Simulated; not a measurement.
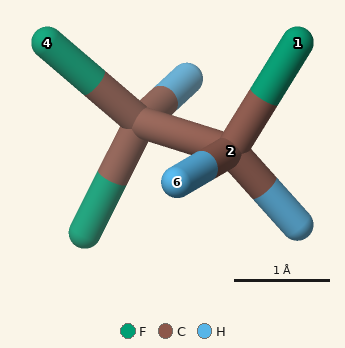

Fig. 1: The starting structure (stick view, seen at a tilt; atoms are numbered from 1 in the order of the input). Bond lengths as drawn: C–C 1.51 Å, C–F 1.35 to 1.37 Å and C–H 1.09 Å.

## Geometry relaxation of C2H3F3

System: C2H3F3, SMILES FCC(F)F.
Method: MP2/6-31G*, RHF.

The geometry comes from this level: PBE0-D4/def2-TZVP. Figures and captions count atoms from 1; the log counts them from 0 in places.

**Input**
```yaml
crystal:
  periodic: [false, false, false]
  atoms:
    - {symbol: F, position_ang: [-1.142800, -0.681000, 1.163100]}
    - {symbol: C, position_ang: [-0.188200, 0.195100, 0.711800]}
    - {symbol: C, position_ang: [0.172900, -0.152400, -0.711300]}
    - {symbol: F, position_ang: [0.824200, -1.335800, -0.756500]}
    - {symbol: F, position_ang: [1.011700, 0.803600, -1.182200]}
    - {symbol: H, position_ang: [0.701700, 0.118900, 1.342500]}
    - {symbol: H, position_ang: [-0.588500, 1.211500, 0.747300]}
    - {symbol: H, position_ang: [-0.698800, -0.217000, -1.370500]}
basis:
  gaussian:
    orbitals: "6-31G*"
total_charge: 0
magnetization:
  spin_polarized: false
  initial_magnetization: 0
correlation:
  method: mp2
relax:
  f_tol: 0.002
output:
  orbitals: {seedname: orbitals}
```

Hardware: 1 thread of Arm Neoverse V2, 24 GiB of memory available, shared host.

Run as:
```bash
dft run input.yaml --threads 1 --pin off --max-ram 3480MiB --events-out events.jsonl --progress --plain --runs-dir runs
```

**The program's output**
```
The last accepted step is kept in runs//last_step.txt (removed where the run ends without a failure and the disk answers)
Functional definition: HF
  name "HF"
  exchange = exact_x
  correlation = 0
these checks for a lower state are left out or cut short: cluster_reference
842 factors; integrals over basis functions are off by at most 3.3e-4 eV
mean field evaluation 1: about -10222.8986 eV, gradient 3.6e1 eV
mean field evaluation 2: about -10222.9674 eV, gradient 3.6e1 eV
mean field evaluation 4: about -10225.5984 eV, gradient 3.2e0 eV
mean field evaluation 8: about -10225.6302 eV, gradient 1.1e-4 eV
mean field -10225.63023566 eV, -375.7849799796 hartree, gradient 3.1e-6 eV, S^2 0.000000; 0 other end points of the search recorded, 0 dependent functions left out
5 core orbitals not correlated: weight in the atoms' cores, before any rotation towards them, 1.000 or more for the frozen orbitals, at most 0.000 for the correlated occupied ones
reference -10225.63023566 eV, -375.7849799796 hartree; 16, 16 occupied and 60, 60 virtual orbitals, 842 factors
second order -20.78607877 eV of doubles, -0.00000000 eV of singles
the calculation of the forces begins
relax step   1: F+E_penalty+E_count = -10246.41631444 eV  Δ(F+E_penalty+E_count) = +0.000e0 eV  max|allowed force component| = 7.089e-1 eV/Å  Δτ_max = 0.0000 Å  (42 SCF iters, accepted)
these checks for a lower state are left out or cut short: starts, cluster_reference, orbital_swaps, neighbouring_geometries, increment
842 factors; integrals over basis functions are off by at most 3.3e-4 eV
mean field evaluation 16: about -10225.6071 eV, gradient 3.4e-1 eV
mean field -10225.60730074 eV, -375.7841371368 hartree, gradient 4.7e-6 eV, S^2 0.000000; 0 other end points of the search recorded, 0 dependent functions left out
5 core orbitals not correlated: weight in the atoms' cores, before any rotation towards them, 1.000 or more for the frozen orbitals, at most 0.000 for the correlated occupied ones
reference -10225.60730074 eV, -375.7841371368 hartree; 16, 16 occupied and 60, 60 virtual orbitals, 842 factors
second order -20.82481465 eV of doubles, -0.00000000 eV of singles
the calculation of the forces begins
relax step   2: F+E_penalty+E_count = -10246.43211540 eV  Δ(F+E_penalty+E_count) = -1.580e-2 eV  max|allowed force component| = 3.408e-1 eV/Å  Δτ_max = 0.0144 Å  (42 SCF iters, accepted)
these checks for a lower state are left out or cut short: starts, cluster_reference, orbital_swaps, neighbouring_geometries, increment
842 factors; integrals over basis functions are off by at most 3.3e-4 eV
mean field -10225.58724650 eV, -375.7834001569 hartree, gradient 4.7e-6 eV, S^2 0.000000; 0 other end points of the search recorded, 0 dependent functions left out
5 core orbitals not correlated: weight in the atoms' cores, before any rotation towards them, 1.000 or more for the frozen orbitals, at most 0.000 for the correlated occupied ones
reference -10225.58724650 eV, -375.7834001569 hartree; 16, 16 occupied and 60, 60 virtual orbitals, 842 factors
second order -20.84820211 eV of doubles, -0.00000000 eV of singles
the calculation of the forces begins
relax step   3: F+E_penalty+E_count = -10246.43544861 eV  Δ(F+E_penalty+E_count) = -3.333e-3 eV  max|allowed force component| = 4.819e-2 eV/Å  Δτ_max = 0.0105 Å  (42 SCF iters, accepted)
these checks for a lower state are left out or cut short: starts, cluster_reference, orbital_swaps, neighbouring_geometries, increment
842 factors; integrals over basis functions are off by at most 3.3e-4 eV
mean field evaluation 32: about -10225.4955 eV, gradient 4.3e-1 eV
mean field -10225.58599398 eV, -375.7833541276 hartree, gradient 3.0e-6 eV, S^2 0.000000; 0 other end points of the search recorded, 0 dependent functions left out
5 core orbitals not correlated: weight in the atoms' cores, before any rotation towards them, 1.000 or more for the frozen orbitals, at most 0.000 for the correlated occupied ones
reference -10225.58599398 eV, -375.7833541276 hartree; 16, 16 occupied and 60, 60 virtual orbitals, 842 factors
second order -20.84961284 eV of doubles, -0.00000000 eV of singles
the calculation of the forces begins
relax step   4: F+E_penalty+E_count = -10246.43560682 eV  Δ(F+E_penalty+E_count) = -1.582e-4 eV  max|allowed force component| = 1.248e-2 eV/Å  Δτ_max = 0.0037 Å  (32 SCF iters, accepted)
these checks for a lower state are left out or cut short: starts, cluster_reference, orbital_swaps, neighbouring_geometries, increment
842 factors; integrals over basis functions are off by at most 3.3e-4 eV
mean field -10225.58738294 eV, -375.7834051709 hartree, gradient 2.0e-6 eV, S^2 0.000000; 0 other end points of the search recorded, 0 dependent functions left out
5 core orbitals not correlated: weight in the atoms' cores, before any rotation towards them, 1.000 or more for the frozen orbitals, at most 0.000 for the correlated occupied ones
reference -10225.58738294 eV, -375.7834051709 hartree; 16, 16 occupied and 60, 60 virtual orbitals, 842 factors
second order -20.84817646 eV of doubles, -0.00000000 eV of singles
the calculation of the forces begins
relax step   5: F+E_penalty+E_count = -10246.43555940 eV  Δ(F+E_penalty+E_count) = +4.743e-5 eV  max|allowed force component| = 2.677e-2 eV/Å  Δτ_max = 0.0090 Å  (33 SCF iters, rejected (line search))
these checks for a lower state are left out or cut short: starts, cluster_reference, orbital_swaps, neighbouring_geometries, increment
842 factors; integrals over basis functions are off by at most 3.3e-4 eV
mean field -10225.58690350 eV, -375.7833875518 hartree, gradient 1.2e-6 eV, S^2 0.000000; 0 other end points of the search recorded, 0 dependent functions left out
5 core orbitals not correlated: weight in the atoms' cores, before any rotation towards them, 1.000 or more for the frozen orbitals, at most 0.000 for the correlated occupied ones
reference -10225.58690350 eV, -375.7833875518 hartree; 16, 16 occupied and 60, 60 virtual orbitals, 842 factors
second order -20.84876248 eV of doubles, -0.00000000 eV of singles
the calculation of the forces begins
relax step   6: F+E_penalty+E_count = -10246.43566597 eV  Δ(F+E_penalty+E_count) = -5.915e-5 eV  max|allowed force component| = 3.668e-3 eV/Å  Δτ_max = 0.0044 Å  (32 SCF iters, accepted)
these checks for a lower state are left out or cut short: starts, cluster_reference, orbital_swaps, neighbouring_geometries, increment
842 factors; integrals over basis functions are off by at most 3.3e-4 eV
mean field -10225.58694166 eV, -375.7833889543 hartree, gradient 1.9e-6 eV, S^2 0.000000; 0 other end points of the search recorded, 0 dependent functions left out
5 core orbitals not correlated: weight in the atoms' cores, before any rotation towards them, 1.000 or more for the frozen orbitals, at most 0.000 for the correlated occupied ones
reference -10225.58694166 eV, -375.7833889543 hartree; 16, 16 occupied and 60, 60 virtual orbitals, 842 factors
second order -20.84873685 eV of doubles, -0.00000000 eV of singles
the calculation of the forces begins
relax step   7: F+E_penalty+E_count = -10246.43567851 eV  Δ(F+E_penalty+E_count) = -1.254e-5 eV  max|allowed force component| = 1.386e-3 eV/Å  Δτ_max = 0.0028 Å  (32 SCF iters, accepted)
these checks for a lower state are left out or cut short: cluster_reference
842 factors; integrals over basis functions are off by at most 3.3e-4 eV
mean field evaluation 64: about -10225.4967 eV, gradient 3.4e-1 eV
```

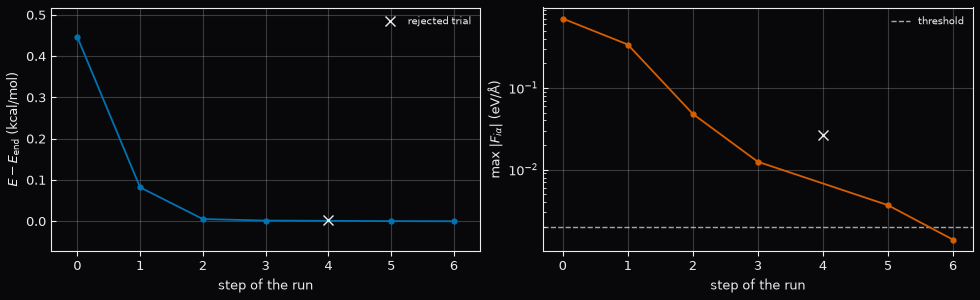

Fig. 2: Progress of the relaxation, step by step (the first geometry is step 0 here and step 1 in the log).

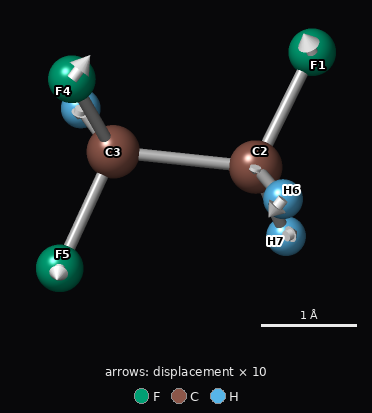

Fig. 3: The starting structure with the displacements as white arrows, magnified 10 times (ball-and-stick view, seen on its broad side). The two geometries are laid on each other by the best rigid fit. The atom that moves furthest after the best rigid fit is F4 (0.032 Å). Largest moves by element: F 0.032 Å, H 0.025 Å, C 0.009 Å. Among the contacts that change: F1–C2 1.372 → 1.390 Å, C3–F5 1.356 → 1.372 Å, C3–F4 1.352 → 1.366 Å. The energy falls by 0.45 kcal/mol in 6 geometry steps. Largest force component: 0.71 eV/Å at the start, 0.0014 eV/Å at the end. The line search rejected the trial step at point 4 (counted from 0) and went back. (Atoms are counted from 1 in the order of the input.)

```
mean field -10225.58694166 eV, -375.7833889543 hartree, gradient 1.9e-6 eV, S^2 0.000000; 1 other end points of the search recorded, 0 dependent functions left out
5 core orbitals not correlated: weight in the atoms' cores, before any rotation towards them, 1.000 or more for the frozen orbitals, at most 0.000 for the correlated occupied ones
reference -10225.58694166 eV, -375.7833889543 hartree; 16, 16 occupied and 60, 60 virtual orbitals, 842 factors
second order -20.84873685 eV of doubles, -0.00000000 eV of singles
the calculation of the forces begins
Total energy: -10246.43567851 eV, -376.5495659017 hartree
Atom 0 at    -1.134390    -0.707673     1.160654 Å, force    -0.000305    -0.000094     0.000128 eV/Å
Atom 1 at    -0.186901     0.203251     0.708854 Å, force    -0.000292    -0.001141    -0.001386 eV/Å
Atom 2 at     0.165910    -0.149713    -0.712543 Å, force    -0.000522     0.000233     0.000699 eV/Å
Atom 3 at     0.806814    -1.355764    -0.738461 Å, force    -0.000241     0.000327    -0.000251 eV/Å
Atom 4 at     1.031026     0.807927    -1.179331 Å, force    -0.000057    -0.000457     0.000958 eV/Å
Atom 5 at     0.711669     0.135815     1.326650 Å, force     0.001236     0.000933     0.000298 eV/Å
Atom 6 at    -0.602426     1.212638     0.754896 Å, force     0.000026     0.000034    -0.000369 eV/Å
Atom 7 at    -0.699501    -0.203579    -1.376517 Å, force     0.000155     0.000165    -0.000076 eV/Å
Dipole moment:    -0.116025     0.293050     0.029808 e Å
Checks for a lower state left out: cluster_reference
```

**Trajectory as extended XYZ (Å, eV, eV/Å), 7 frames, from step=1 to step=7**
```
8
Properties=species:S:1:pos:R:3:forces:R:3 step=1 energy=-10246.41631
F    -1.1428   -0.6810    1.1631   -0.4644  -0.4981   0.1488
C    -0.1882    0.1951    0.7118    0.4067   0.4598  -0.1176
C     0.1729   -0.1524   -0.7113   -0.7089   0.0163   0.0359
F     0.8242   -1.3358   -0.7565    0.2826  -0.6263   0.0854
F     1.0117    0.8036   -1.1822    0.4035   0.5491  -0.1682
H     0.7017    0.1189    1.3425    0.0434   0.0370  -0.0594
H    -0.5885    1.2115    0.7473    0.0447   0.0365   0.0035
H    -0.6988   -0.2170   -1.3705   -0.0076   0.0257   0.0716
8
Properties=species:S:1:pos:R:3:forces:R:3 step=2 energy=-10246.43211
F    -1.1448   -0.6936    1.1587   -0.1747  -0.1813   0.0656
C    -0.1889    0.1982    0.7102    0.2378   0.2047  -0.0917
C     0.1699   -0.1520   -0.7124   -0.3408   0.0107   0.0971
F     0.8220   -1.3454   -0.7460    0.0934  -0.2302   0.0172
F     1.0183    0.8104   -1.1792    0.1634   0.2088  -0.0926
H     0.7072    0.1239    1.3321   -0.0080   0.0003  -0.0050
H    -0.5883    1.2150    0.7488   -0.0125  -0.0125   0.0168
H    -0.7033   -0.2135   -1.3680    0.0414  -0.0004  -0.0075
8
Properties=species:S:1:pos:R:3:forces:R:3 step=3 energy=-10246.43545
F    -1.1424   -0.7016    1.1581   -0.0097  -0.0120   0.0112
C    -0.1873    0.2017    0.7098    0.0482   0.0308  -0.0460
C     0.1665   -0.1508   -0.7128   -0.0260   0.0008   0.0440
F     0.8162   -1.3521   -0.7403   -0.0092  -0.0036   0.0006
F     1.0242    0.8122   -1.1810    0.0028   0.0051  -0.0098
H     0.7101    0.1287    1.3294   -0.0119  -0.0083  -0.0029
H    -0.5931    1.2155    0.7538   -0.0145  -0.0159   0.0074
H    -0.7020   -0.2108   -1.3729    0.0203   0.0030  -0.0044
8
Properties=species:S:1:pos:R:3:forces:R:3 step=4 energy=-10246.43561
F    -1.1400   -0.7035    1.1589    0.0067   0.0028  -0.0004
C    -0.1868    0.2027    0.7093    0.0078   0.0008  -0.0125
C     0.1661   -0.1503   -0.7125    0.0044  -0.0010   0.0085
F     0.8130   -1.3535   -0.7392   -0.0099   0.0101   0.0026
F     1.0263    0.8111   -1.1812   -0.0053  -0.0082   0.0032
H     0.7106    0.1304    1.3284   -0.0031  -0.0005  -0.0005
H    -0.5965    1.2146    0.7549   -0.0049  -0.0063   0.0018
H    -0.7006   -0.2087   -1.3744    0.0043   0.0023  -0.0026
8
Properties=species:S:1:pos:R:3:forces:R:3 step=5 energy=-10246.43556 accepted=F
F    -1.1331   -0.7092    1.1574   -0.0149  -0.0040   0.0209
C    -0.1862    0.2032    0.7086    0.0025   0.0197  -0.0036
C     0.1654   -0.1492   -0.7127    0.0062   0.0083   0.0231
F     0.8054   -1.3553   -0.7351    0.0124  -0.0177  -0.0268
F     1.0308    0.8081   -1.1795    0.0029  -0.0040  -0.0114
H     0.7124    0.1360    1.3273   -0.0130  -0.0022  -0.0153
H    -0.6017    1.2126    0.7545   -0.0076  -0.0008   0.0095
H    -0.7007   -0.2034   -1.3763    0.0117   0.0006   0.0036
8
Properties=species:S:1:pos:R:3:forces:R:3 step=6 energy=-10246.43567
F    -1.1365   -0.7061    1.1596    0.0013   0.0003   0.0004
C    -0.1868    0.2031    0.7089    0.0016  -0.0009   0.0027
C     0.1661   -0.1498   -0.7124   -0.0026   0.0001  -0.0037
F     0.8091   -1.3548   -0.7384   -0.0011   0.0007   0.0004
F     1.0291    0.8091   -1.1804    0.0014  -0.0011   0.0021
H     0.7112    0.1335    1.3273    0.0001   0.0013  -0.0003
H    -0.6002    1.2134    0.7552   -0.0015  -0.0009  -0.0011
H    -0.6999   -0.2056   -1.3756    0.0007   0.0005  -0.0005
8
Properties=species:S:1:pos:R:3:forces:R:3 step=7 energy=-10246.43568
F    -1.1344   -0.7077    1.1607   -0.0003  -0.0001   0.0001
C    -0.1869    0.2033    0.7089   -0.0003  -0.0011  -0.0014
C     0.1659   -0.1497   -0.7125   -0.0005   0.0002   0.0007
F     0.8068   -1.3558   -0.7385   -0.0002   0.0003  -0.0003
F     1.0310    0.8079   -1.1793   -0.0001  -0.0005   0.0010
H     0.7117    0.1358    1.3267    0.0012   0.0009   0.0003
H    -0.6024    1.2126    0.7549    0.0000   0.0000  -0.0004
H    -0.6995   -0.2036   -1.3765    0.0002   0.0002  -0.0001
```

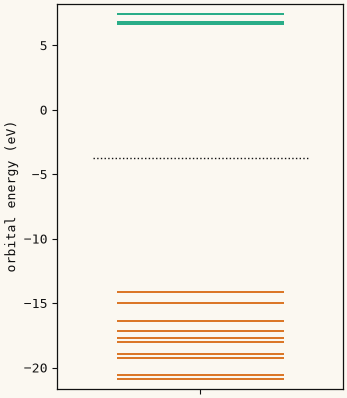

Fig. 4: Orbital energies near the frontier (SCF reference); the dotted line parts filled from empty levels, and levels within 0.02 eV of each other stand side by side. Highest filled −14.10 eV, lowest empty 6.63 eV, 20.73 eV apart.

**Key numbers**

| quantity | value |
| --- | --- |
| outcome | converged |
| total energy | −376.549566 hartree |
| SCF energy | −375.783389 hartree |
| MP2 energy | −376.549566 hartree |
| correlation energy | −0.766177 hartree |
| basis functions | 81 |
| largest force | 0.002 eV/Å |
| SCF solution under orbital rotations | stable |
| HOMO of the SCF reference | −14.10 eV |
| LUMO of the SCF reference | 6.63 eV |
| wall time | 17 s |
| peak memory | 0.17 GiB |
